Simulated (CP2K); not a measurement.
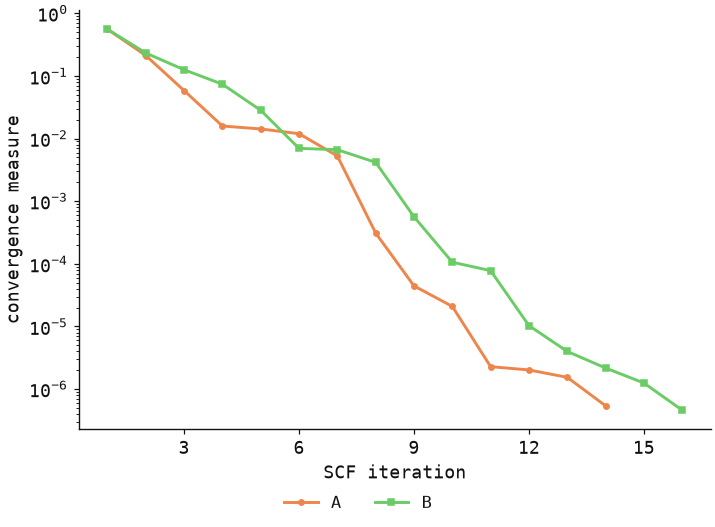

Two SCF runs that differ in one setting.
System: C2H5FS2 (SMILES CC(F)SS).
Method: RKS GFN1-xTB (CP2K).

A: usual settings
B: alpha set to 0.2 (from 0.4)

### How did each SCF end?

Run A converged in 14 iterations. Run B converged in 16 iterations. CP2K mixes the density linearly, with weight alpha, until the error falls below EPS_DIIS, and only then turns to DIIS. That happens at step 4 with the usual settings and at step 5 in the changed run. Both end at the same energy within 1 meV.

Run times: of two timed runs behind this (inputs of 10 atoms), the shorter took 0.53 s of wall time and the longer 0.54 s, on one thread of Arm Neoverse N1. The hosts were shared with other jobs.
